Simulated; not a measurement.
**Bi2Te2Se quintuple layer monolayer in a perpendicular field**

Aim: how the Bi2Te2Se quintuple layer monolayer screens a field along its normal, and what the field does to its bands. A positive field points along +c.

Main program and level: unnamed code; plane-wave DFT, PBE-D3(BJ), built-in PAW.

## (1) Starting point

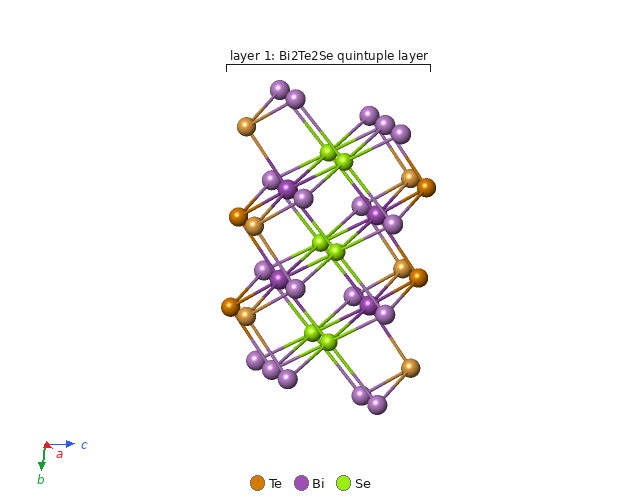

Start, viewed from the side, with the c axis across the page; tellurium orange, bismuth purple, selenium green. 1×2×1 cells are drawn. Some periodic images of atoms are drawn too.

The cell holds 5 atoms: 2 Te, 2 Bi and 1 Se. Cell: a = 4.350 Å, b = 4.350 Å, c = 45.400 Å, α = 90.0°, β = 90.0°, γ = 120.0°. Vacuum lies along c.

## (2) Relaxation

The starting cell is a guess, so the in-plane lattice and the atoms are relaxed first, with the slab cut off from its images along the normal.

Contents of input.yaml:

```yaml
crystal:
  lattice:
    - [4.35, 0.0, 0.0]
    - [-2.175, 3.7672105065, 0.0]
    - [0.0, 0.0, 45.4000000022]
  atoms:
    - { symbol: Te, position: [0.3333333333, 0.6666666667, 0.4207048458] }
    - { symbol: Bi, position: [0.6666666667, 0.3333333333, 0.4570484581] }
    - { symbol: Se, position: [0.0, 0.0, 0.5] }
    - { symbol: Bi, position: [0.3333333333, 0.6666666667, 0.5429515419] }
    - { symbol: Te, position: [0.6666666667, 0.3333333333, 0.5792951542] }
  periodic: [true, true, false]
kpoints:
  mp_grid: { grid: [12, 12, 1] }
hamiltonian:
  xc: pbe
  dispersion: d3bj
scf:
  occupations: { method: fermi_dirac, width: 0.05 }
  convergence: { dr2_threshold: 1.0e-09 }
relax:
  f_tol: 0.004
  max_steps: 90
  cell: {}
output:
  write_potential: true
  write_density: true
  volumetric_format: npy
```

Started as:

```console
dft run input.yaml --threads 4 --pin off --max-ram 6144MiB --backend cpu --events-out ev --progress --plain --runs-dir out
```

Numbers of over 12 decimals in the logs are rounded to 6 here.

Output:

```text
Warning: relax.cell: scf.convergence.dr2_threshold = 1e-9 eV is looser than the 1.69010275792e-10 eV advised for a relaxation that steers and ends on the stress (1e-10 eV for each atom of the cell: 5, times the square of relax.cell.stress_2d_tol = 0.05 N/m over 17.2 Å (the atoms' height at the walk's start and 5 Å past either face), 2.907e-2 GPa, over a crystal's default 0.05). What an SCF threshold leaves in a stress goes as its square root, and in the free energy as the threshold itself, and one threshold admits the most on a small cell: [figures from the program's tests cut] Set scf.convergence.dr2_threshold to 1.69010275792e-10 eV or tighter. [rest of the remark cut]
Engine: dft, x86_64-unknown-linux-gnu
Pseudopotentials: kind: paw
Pseudopotential: Te, paw, valence charge 16, recommended cutoff 420 eV (normal), Te.paw
Pseudopotential: Bi, paw, valence charge 15, recommended cutoff 420 eV (normal), Bi.paw
Pseudopotential: Se, paw, valence charge 16, recommended cutoff 420 eV (normal), Se.paw
Functional definition: PBE
  parameter kappa = 0.804
  parameter beta = 0.066725
  exchange = pbe_x(kappa = kappa, mu = beta*pi^2/3)
  correlation = pbe_c(beta = beta)
Crystal: 5 atoms, lattice volume = 743.986 Å³
Basis set: ecut = 420 eV, 14629 PW (Γ), exchange–correlation on 60×60×640 points (8 copies of the dense FFT grid, shifted against one another)
Bands: 47, of which v1, the nominal top of the filled ones, is band 39 counted from 1 (38 counted from 0)
Symmetry: 12 space group operations
Space group: P-3m1 (ITA 164), of the structure as read, at distance tolerance 9.1e-5 Å
k-points: 19 of 144
Non-local potential: Te, projectors of the file, l = 0: 2, l = 1: 2, l = 2: 2, l = 3: 2
Non-local potential: Bi, projectors of the file, l = 0: 2, l = 1: 2, l = 2: 2, l = 3: 2
Non-local potential: Se, projectors of the file, l = 0: 2, l = 1: 2, l = 2: 3, l = 3: 1
PAW form: soft (Blöchl's): semilocal exchange-correlation on the pseudo side does not see the compensation charge
PAW one-centre angular grid: Te, 590 points (default); XC on 64 Gauss nodes
PAW one-centre angular grid: Bi, 590 points (default); XC on 64 Gauss nodes
PAW one-centre angular grid: Se, 590 points (default); XC on 64 Gauss nodes
Initial density: superposition of atomic densities (neutral atoms: chi_scale 0, normalization atom), corrected by the library's trained network
Initial wavefunctions: pseudopotential atomic-orbital guess
Functional: x = pbe(κ = 0.804, μ = 0.219515), c = pbe(β = 0.066725)
SCF iter   1: F=—  HF=-44225.164044 eV  |F-HF|=—  |Δ(HF+E_count)|=         —  Δρ=6.69e-4  dr2=2.87e-2  ethr=1.77e-3  ⟨swp⟩=20.5  Hψ=5885  notcnv=0
preconditioner: auto → Resta (q_TF=auto, 1.873 Å⁻¹)  ε∞=1.7  [insulator: Δε(μ)=0.729 eV  Ē_g=8.519 eV  σ=0.050 eV  W_gap=1.00  n_scr=104 (ndim 8)  ℏωp=7.2 eV  f_vac=0.755  D(μ)=0.00/eV (n_scr^D=0)  ε∞_Penn≈1.7  vacuum switching on, ρ_ref=5.3e-3 e/Å³]
SCF iter   2: F=—  HF=-44225.171571 eV  |F-HF|=—  |Δ(HF+E_count)|=   7.53e-3  Δρ=1.09e-3  dr2=8.78e-2  ethr=3.68e-5  ⟨swp⟩=4.2  Hψ=2230  notcnv=0  defer=29
SCF iter   3: F=—  HF=-44225.162592 eV  |F-HF|=—  |Δ(HF+E_count)|=   8.98e-3  Δρ=2.21e-4  dr2=9.39e-4  ethr=3.68e-5  ⟨swp⟩=2.7  Hψ=1191  notcnv=0  defer=29
SCF iter   4: F=—  HF=-44225.163372 eV  |F-HF|=—  |Δ(HF+E_count)|=   7.79e-4  Δρ=1.15e-4  dr2=1.22e-4  ethr=1.20e-6  ⟨swp⟩=3.0  Hψ=1632  notcnv=0  defer=29
SCF iter   5: F=—  HF=-44225.163516 eV  |F-HF|=—  |Δ(HF+E_count)|=   1.44e-4  Δρ=4.60e-5  dr2=1.35e-5  ethr=1.56e-7  ⟨swp⟩=3.9  Hψ=1780  notcnv=0  defer=29
SCF iter   6: F=—  HF=-44225.163566 eV  |F-HF|=—  |Δ(HF+E_count)|=   4.96e-5  Δρ=1.15e-5  dr2=2.40e-6  ethr=1.73e-8  ⟨swp⟩=3.4  Hψ=1819  notcnv=0  defer=29
SCF iter   7: F=—  HF=-44225.163723 eV  |F-HF|=—  |Δ(HF+E_count)|=   1.58e-4  Δρ=3.70e-6  dr2=1.07e-7  ethr=3.08e-9  ⟨swp⟩=3.2  Hψ=1823  notcnv=0  defer=29
SCF iter   8: F=—  HF=-44225.163724 eV  |F-HF|=—  |Δ(HF+E_count)|=   3.17e-7  Δρ=1.09e-6  dr2=7.48e-9  ethr=1.37e-10  ⟨swp⟩=2.9  Hψ=1545  notcnv=0  defer=29
SCF iter   9: F=-44225.163724 eV  HF=-44225.163724 eV  |F-HF|=3.24e-9  |Δ(HF+E_count)|=   4.01e-8  Δρ=2.21e-7  dr2=3.36e-10  ethr=1.28e-12  ⟨swp⟩=12.5  Hψ=6729  notcnv=0
SCF 1 converged in 9 iterations: F = -44225.163724 eV  dr2 = 3.36e-10
  greatest PAW one-centre occupation: 1.000 electrons in one spin orbital (limit 2), on the Se atom at site 2 (counted from 0), in its partial waves of l = 2
relax step   1: F+E_penalty+E_count = -44225.16372370 eV  Δ(F+E_penalty+E_count) = +0.000e0 eV  max|allowed force component| = 9.965e-1 eV/Å  Δτ_max = 0.0000 Å  P = -0.842 N/m  Ω = 743.986 Å³  fix = [c, alpha, beta]  reactions: c -0.000 N/m  (9 SCF iters, accepted)
Crystal: 5 atoms, lattice volume = 728.642 Å³
Basis set: ecut = 420 eV, 14185 PW (Γ), exchange–correlation on 60×60×640 points (8 copies of the dense FFT grid, shifted against one another)
Initial density: handed on by an earlier stage of this run
Initial wavefunctions: those handed on with the density
iter 1 solved again at ethr=1.01e-3 eV; its pass at ethr=3.10e-3 eV (dr2=7.88e-1 eV) is discarded
SCF iter   1: F=—  HF=-44225.294766 eV  |F-HF|=—  |Δ(HF+E_count)|=         —  Δρ=3.10e-3  dr2=7.83e-1  ethr=1.01e-3  ⟨swp⟩=2.4  Hψ=5150  notcnv=0
preconditioner: auto → Resta (q_TF=auto, 1.880 Å⁻¹)  ε∞=1.7  [insulator: Δε(μ)=0.969 eV  Ē_g=8.509 eV  σ=0.050 eV  W_gap=1.00  n_scr=104 (ndim 8)  ℏωp=7.3 eV  f_vac=0.754  D(μ)=0.00/eV (n_scr^D=0)  ε∞_Penn≈1.7  vacuum switching on, ρ_ref=5.3e-3 e/Å³]
SCF iter   2: F=—  HF=-44225.512065 eV  |F-HF|=—  |Δ(HF+E_count)|=   2.17e-1  Δρ=6.77e-3  dr2=3.49e0  ethr=1.00e-3  ⟨swp⟩=5.8  Hψ=2219  notcnv=0  defer=14  recentre
SCF iter   3: F=—  HF=-44225.215203 eV  |F-HF|=—  |Δ(HF+E_count)|=   2.97e-1  Δρ=1.60e-3  dr2=1.07e-1  ethr=1.00e-3  ⟨swp⟩=4.5  Hψ=1540  notcnv=0  defer=28
SCF iter   4: F=—  HF=-44225.199882 eV  |F-HF|=—  |Δ(HF+E_count)|=   1.53e-2  Δρ=5.98e-4  dr2=3.09e-3  ethr=1.37e-4  ⟨swp⟩=3.4  Hψ=1440  notcnv=0  defer=28
SCF iter   5: F=—  HF=-44225.199860 eV  |F-HF|=—  |Δ(HF+E_count)|=   2.26e-5  Δρ=1.53e-4  dr2=1.43e-4  ethr=3.96e-6  ⟨swp⟩=3.0  Hψ=1434  notcnv=0  defer=28
SCF iter   6: F=—  HF=-44225.199961 eV  |F-HF|=—  |Δ(HF+E_count)|=   1.01e-4  Δρ=4.96e-5  dr2=1.24e-5  ethr=1.84e-7  ⟨swp⟩=3.0  Hψ=1699  notcnv=0  defer=28
SCF iter   7: F=—  HF=-44225.199999 eV  |F-HF|=—  |Δ(HF+E_count)|=   3.82e-5  Δρ=1.56e-5  dr2=2.03e-6  ethr=1.60e-8  ⟨swp⟩=3.1  Hψ=1760  notcnv=0  defer=28
SCF iter   8: F=—  HF=-44225.200143 eV  |F-HF|=—  |Δ(HF+E_count)|=   1.44e-4  Δρ=3.15e-6  dr2=7.44e-8  ethr=2.60e-9  ⟨swp⟩=2.5  Hψ=1630  notcnv=0  defer=28
[...]
SCF iter   3: F=—  HF=-44225.298876 eV  |F-HF|=—  |Δ(HF+E_count)|=   5.11e-2  Δρ=7.18e-4  dr2=1.76e-2  ethr=1.99e-4  ⟨swp⟩=4.3  Hψ=1557  notcnv=0  defer=27
SCF iter   4: F=—  HF=-44225.295873 eV  |F-HF|=—  |Δ(HF+E_count)|=   3.00e-3  Δρ=2.34e-4  dr2=4.14e-4  ethr=2.25e-5  ⟨swp⟩=2.9  Hψ=1227  notcnv=0  defer=27
SCF iter   5: F=—  HF=-44225.295868 eV  |F-HF|=—  |Δ(HF+E_count)|=   4.22e-6  Δρ=5.09e-5  dr2=2.76e-5  ethr=5.31e-7  ⟨swp⟩=3.0  Hψ=1473  notcnv=0  defer=27
SCF iter   6: F=—  HF=-44225.295858 eV  |F-HF|=—  |Δ(HF+E_count)|=   1.03e-5  Δρ=2.08e-5  dr2=5.42e-6  ethr=3.54e-8  ⟨swp⟩=2.9  Hψ=1760  notcnv=0  defer=27
SCF iter   7: F=—  HF=-44225.296015 eV  |F-HF|=—  |Δ(HF+E_count)|=   1.57e-4  Δρ=6.12e-6  dr2=5.46e-7  ethr=6.94e-9  ⟨swp⟩=2.9  Hψ=1785  notcnv=0  defer=27
SCF iter   8: F=—  HF=-44225.296016 eV  |F-HF|=—  |Δ(HF+E_count)|=   1.32e-7  Δρ=1.26e-6  dr2=1.33e-8  ethr=7.00e-10  ⟨swp⟩=3.1  Hψ=1346  notcnv=0  defer=27
SCF iter   9: F=-44225.296016 eV  HF=-44225.296016 eV  |F-HF|=1.32e-9  |Δ(HF+E_count)|=   1.67e-8  Δρ=3.66e-7  dr2=6.16e-10  ethr=1.28e-12  ⟨swp⟩=10.5  Hψ=7590  notcnv=0
SCF 3 converged in 9 iterations: F = -44225.296016 eV  dr2 = 6.16e-10
relax step   3: F+E_penalty+E_count = -44225.29601563 eV  Δ(F+E_penalty+E_count) = -9.587e-2 eV  max|allowed force component| = 3.250e-2 eV/Å  Δτ_max = 0.0876 Å  P = -0.658 N/m  Ω = 728.264 Å³  energy of the carried Pulay correction = +5.639e-4 eV  fix = [c, alpha, beta]  reactions: c -0.000 N/m  (9 SCF iters, accepted)
[...]
relax step   4: F+E_penalty+E_count = -44225.29987015 eV  Δ(F+E_penalty+E_count) = -3.855e-3 eV  max|allowed force component| = 1.324e-2 eV/Å  Δτ_max = 0.0102 Å  P = -0.241 N/m  Ω = 721.776 Å³  energy of the carried Pulay correction = +8.001e-4 eV  fix = [c, alpha, beta]  reactions: c -0.000 N/m  (8 SCF iters, accepted)
[...]
relax step   5: F+E_penalty+E_count = -44225.30063987 eV  Δ(F+E_penalty+E_count) = -7.697e-4 eV  max|allowed force component| = 6.064e-4 eV/Å  Δτ_max = 0.0074 Å  P = +0.004 N/m  Ω = 717.728 Å³  energy of the carried Pulay correction = +9.486e-4 eV  fix = [c, alpha, beta]  reactions: c +0.000 N/m  (7 SCF iters, accepted)
Initial wavefunctions: pseudopotential atomic-orbital guess (no wavefunctions were taken with the density)
iter 1 solved again at ethr=2.06e-6 eV; its pass at ethr=3.10e-3 eV (dr2=1.60e-3 eV) is discarded
SCF iter   1: F=—  HF=-44225.299924 eV  |F-HF|=—  |Δ(HF+E_count)|=         —  Δρ=1.96e-5  dr2=5.09e-7  ethr=2.06e-6  ⟨swp⟩=5.1  Hψ=8658  notcnv=0
eigensolver tolerance schedule: the retry pair's looser diagonalisation over-reported the residual by 3151.65 of it (diagonalisation noise at an unbounded share of the residual, at the tolerance the schedule requests for it); recorded, not acted on — ethr = c·dr2/N_el stays at c = 1.0e-1
preconditioner: auto → Resta (q_TF=auto, 1.885 Å⁻¹)  ε∞=1.7  [insulator: Δε(μ)=0.926 eV  Ē_g=8.601 eV  σ=0.050 eV  W_gap=1.00  n_scr=92 (ndim 8)  ℏωp=7.3 eV  f_vac=0.754  D(μ)=0.00/eV (n_scr^D=0)  ε∞_Penn≈1.7  vacuum switching on, ρ_ref=5.4e-3 e/Å³]
SCF iter   2: F=—  HF=-44225.299688 eV  |F-HF|=—  |Δ(HF+E_count)|=   2.36e-4  Δρ=9.09e-6  dr2=1.08e-7  ethr=6.52e-10  ⟨swp⟩=5.5  Hψ=2990  notcnv=0
SCF iter   3: F=—  HF=-44225.299688 eV  |F-HF|=—  |Δ(HF+E_count)|=   1.69e-7  Δρ=2.27e-6  dr2=8.50e-8  ethr=1.39e-10  ⟨swp⟩=3.1  Hψ=1614  notcnv=0
SCF iter   4: F=—  HF=-44225.299688 eV  |F-HF|=—  |Δ(HF+E_count)|=   2.55e-9  Δρ=1.47e-6  dr2=9.09e-8  ethr=1.09e-10  ⟨swp⟩=2.6  Hψ=1155  notcnv=0
SCF iter   5: F=—  HF=-44225.299688 eV  |F-HF|=—  |Δ(HF+E_count)|=   6.60e-9  Δρ=6.36e-7  dr2=4.22e-9  ethr=1.09e-10  ⟨swp⟩=1.6  Hψ=1003  notcnv=0
SCF iter   6: F=-44225.299688 eV  HF=-44225.299688 eV  |F-HF|=2.47e-10  |Δ(HF+E_count)|=  3.86e-10  Δρ=2.17e-7  dr2=2.92e-10  ethr=1.28e-12  ⟨swp⟩=14.1  Hψ=7519  notcnv=0
SCF 6 converged in 6 iterations: F = -44225.299688 eV  dr2 = 2.92e-10
relax step   6: F+E_penalty+E_count = -44225.29968840 eV  Δ(F+E_penalty+E_count) = +9.515e-4 eV  max|allowed force component| = 5.479e-4 eV/Å  Δτ_max = 0.0000 Å  P = +0.004 N/m  Ω = 717.728 Å³  fix = [c, alpha, beta]  reactions: c +0.000 N/m  stress off target by 4.21e-3 N/m on what of the cell is left free  SCF on the basis re-selected at this cell (its energy is not comparable with the rows above)  (6 SCF iters)
basis re-selected at this cell: Δ(F+E_penalty+E_count) = +9.515e-4 eV, ΔP = -0.000 N/m vs the last step (what re-selecting the basis moved, of the pressure what is left beyond the Pulay correction that the steps carried, after the strain that the cell walked since its last selection, with what the two solves' SCF thresholds leave and, on support functions, any second-order correction that the steps lacked; it is no m [...]
WARN: The output density's exchange-correlation potential varies sharply where the density is thin. Do not read a vacuum level from v_tot or v_xc, or from such a field of the output density. On a cell that repeats whose density bears no net charge and no dipole along the vacuum's axis use v_es (v_loc + v_h of the components); under efield.dipole_correction with no amplitude use v_es + v_field, which holds any externa [...]
SCF converged after 6 iterations
Free energy (F): -44225.299688 eV
Harris-Foulkes:  -44225.299688 eV  (|F-HF|=2.47e-10)
Internal energy: -44225.299683 eV  (E = F + TS)
E sigma→0 (E₀):  -44225.299686 eV
Entropy (-TS):   -0.000005 eV (-0.001 meV/atom)
Fermi energy:    -4.851670 eV
--- Per-component energies (eV) ---
  E_band       = -2199.632865
  E_kinetic    = 1081.604732
  E_local      = -297365.510211  (includes V_loc(G=0)·N_el)
  E_nonlocal   = -93.273412
  E_hartree    = 147942.800486
  E_xc         = -656.237833
  E_vxc        = -595.560648  (∫ρ·V_xc dr)
  E_paw        = -32561.330230  (= ΣΔE_a)
  E_vpaw       = -1112.488274  (= ΣTr[D̂ρ^β])
  E_aug_tail   = -0.001827  (compensation charges beyond the density's cutoff)
  E_ewald      = 137428.379875
  E_disp       = -1.731264  (pairwise vdW)
  E_smearing   = -0.000005  (= −TS)
  E_closure    = -0.000000  (closes the sum)
  Σ components = -44225.299688   (vs F -44225.299688, Δ=0.00e0)
--- Forces (eV/Å), atoms counted from 1 ---
  atom   1  Te     0.00000000    -0.00000000     0.00042152
  atom   2  Bi     0.00000000    -0.00000000    -0.00054788
  atom   3  Se     0.00000000    -0.00000000     0.00000000
  atom   4  Bi    -0.00000000     0.00000000     0.00054788
  atom   5  Te     0.00000000     0.00000000    -0.00042152
  max |Σ_I F_I| component: 2.31e-18 eV/Å
--- 2D stress c σ (N/m, compression-positive) ---
        0.004214       0.000000       0.000000
        0.000000       0.004214       0.000000
        0.000000       0.000000       0.000000
  P = ½ c Tr σ = 0.0042 N/m
--- Band table (eV; the first three rows and the last of 19) ---
  k-point 0: bands = [... 35 lower, -6.0157, -5.7797, -5.7203, -5.7203, -4.4549, -3.6032, -3.6032, -2.8801, ... 4 higher]
  k-point 1: bands = [... 35 lower, -6.1044, -5.9807, -5.7361, -5.3805, -4.0603, -3.6025, -3.4847, -2.7871, ... 4 higher]
  k-point 2: bands = [... 35 lower, -6.3615, -5.7938, -5.7780, -5.5566, -3.8628, -3.2258, -3.0855, -2.5446, ... 4 higher]
  k-point 18: bands = [... 35 lower, -7.6061, -6.6993, -5.8560, -5.8560, -3.5104, -2.4521, -2.4521, -1.6165, ... 4 higher]
  the weakly bound empty levels are not read free of the cell's end (no_gap_told)
--- Relaxed structure (5 steps of the walk, 5 accepted, 1 SCFs on fresh bases) ---
  F+E_penalty+E_count = -44225.29968840 eV   max|allowed force component| = 5.479e-4 eV/Å   (the final SCF, on the basis selected at the relaxed cell)
  cell:  # Å, volume = 717.7277 Å³
    - [4.272545, 0, 0]
    - [-2.136272, 3.700132, 0]
    - [0, 0, 45.4000000022]
  atoms:
    - { symbol: Te, position: [0.333333, 0.666667, 0.419990] }
    - { symbol: Bi, position: [0.666667, 0.333333, 0.459195] }
    - { symbol: Se, position: [0, 0, 0.5] }
    - { symbol: Bi, position: [0.333333, 0.666667, 0.540805] }
    - { symbol: Te, position: [0.666667, 0.333333, 0.580010] }
```

The job ended after 34 s (4 threads of Intel Xeon 6975P-C (Granite Rapids), shared host; peak memory 1.7 GiB).

Step by step:

```
step  energy less that of the first step (eV)  largest force component (eV/Å)  volume (Å³)
   1                                   0.0000                          0.9965       743.99
   2                                  -0.0364                          0.9364       728.64
   3                                  -0.1323                          0.0325       728.26
   4                                  -0.1361                          0.0132       721.78
   5                                  -0.1369                          0.0006       717.73
  6*                                  -0.1360                          0.0005       717.73
```

Relaxation steps marked * repeat the geometry before them on a plane-wave basis chosen anew for their cell, so energy and pressure can jump there.

The run keeps the 12 symmetry operations that it works with, so distortions that break them were not tested.

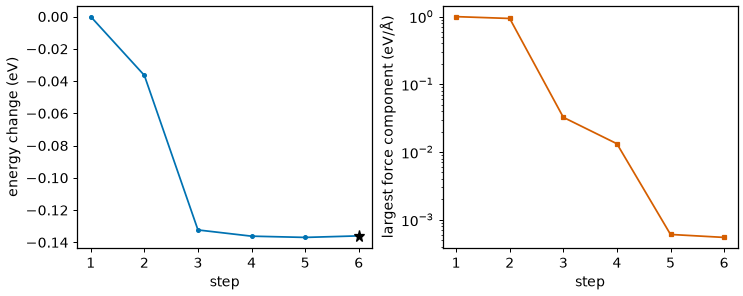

Energy and largest force along the relaxation. Stars mark steps on a basis chosen anew.

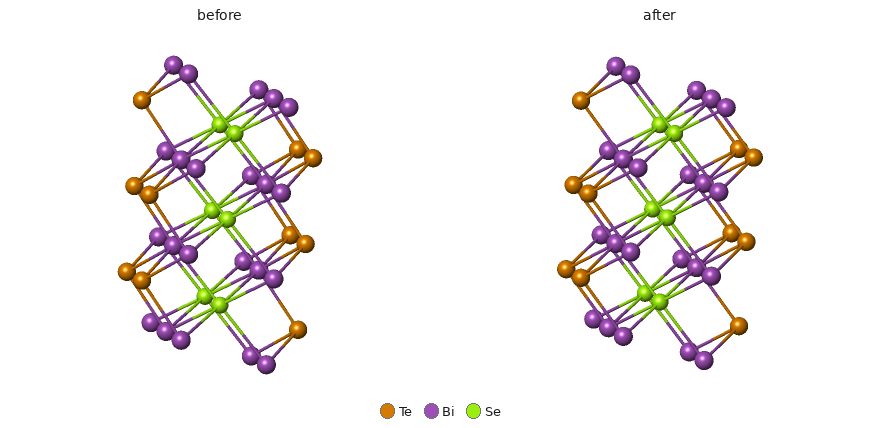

The structure before and after the relaxation, drawn at the same scale.

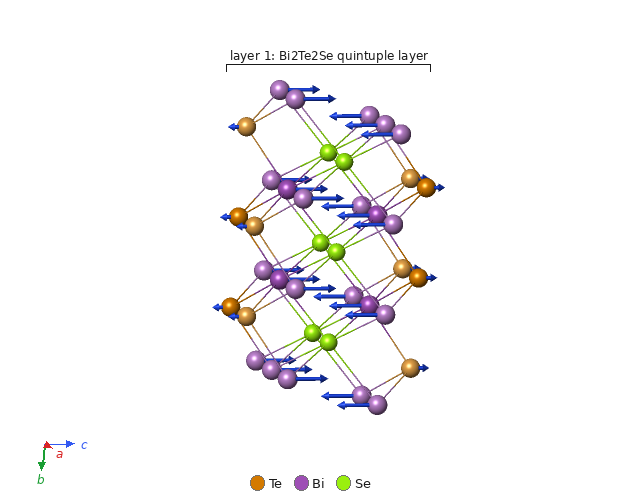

Displacements in the relaxation, exaggerated, measured against the changing cell; the longest in the cell stands for 0.10 Å. 1×2×1 cells are drawn. Some periodic images of atoms are drawn too.

```
cell as run  before  after  change
      a (Å)   4.350  4.273  -1.8 %
      b (Å)   4.350  4.273  -1.8 %
```

The atoms that moved most (Å, along periodic axes as changes of fractional coordinates times the final cell, across vacuum about the mean position):

```
atom     dx     dy      dz  length
 Bi4  0.000  0.000  -0.097   0.097
 Bi2  0.000  0.000   0.097   0.097
 Te1  0.000  0.000  -0.032   0.032
 Te5  0.000  0.000   0.032   0.032
```

The relaxed structure:

```xyz
5
Lattice="4.2725 0.0000 0.0000 -2.1363 3.7001 0.0000 0.0000 0.0000 45.4000" Properties=species:S:1:pos:R:3
Te    0.0000    2.4668   19.0675
Bi    2.1363    1.2334   20.8475
Se    0.0000    0.0000   22.7000
Bi    0.0000    2.4668   24.5525
Te    2.1363    1.2334   26.3325
```

The lattice constant a goes from 4.350 to 4.273 Å.

[end of part 1 of 2]

[Logs are printed without paths, hosts, clocks, repeated set-up lines and the standing remarks that a program may print on its own settings, such as how far it seeks lower states.]

[Hosts, paths, dates, database ids (printed as entryN), source tags and the programs' standing remarks are cut or masked in the printed files.]

[Maps of the electrostatic potential energy from the program leave out the sawtooth potential of an applied field or a dipole correction, so their vacuum need not be flat; planar profiles and work functions include it.]
